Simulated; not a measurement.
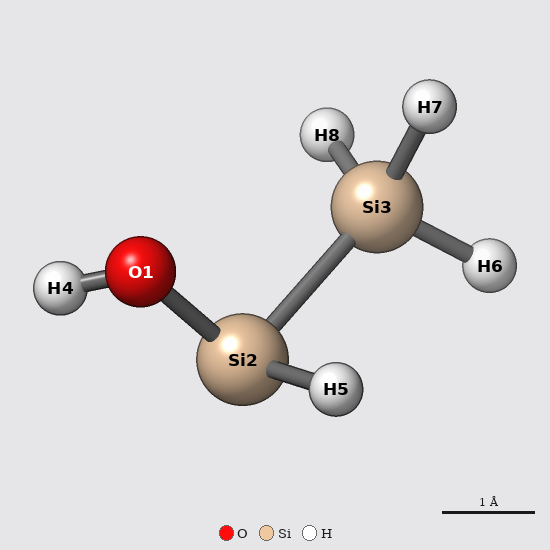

Numbered structure. The species has charge −1 and is a spin singlet. The geometry was computed by an optimisation with PBE0-D4/def2-TZVPD. No frequency run is at hand to confirm it as a minimum.

Estimate the angles Si2–O1–H4, O1–Si2–Si3, O1–Si2–H5, Si3–Si2–H5, Si2–Si3–H6, Si2–Si3–H7, Si2–Si3–H8, H6–Si3–H7, H6–Si3–H8, H7–Si3–H8.

| angle | degrees |
| --- | --- |
| Si2–O1–H4 | 107.1 |
| O1–Si2–Si3 | 101.8 |
| O1–Si2–H5 | 99.0 |
| Si3–Si2–H5 | 90.0 |
| Si2–Si3–H6 | 110.4 |
| Si2–Si3–H7 | 122.1 |
| Si2–Si3–H8 | 115.1 |
| H6–Si3–H7 | 102.9 |
| H6–Si3–H8 | 102.5 |
| H7–Si3–H8 | 101.6 |

Run time: a run of the PBE0-D4/def2-TZVPD calculation behind this (8 atoms in its input) needed 36 s of wall time on 2 threads of Arm Neoverse V2. The host was shared, and the program was a development build.
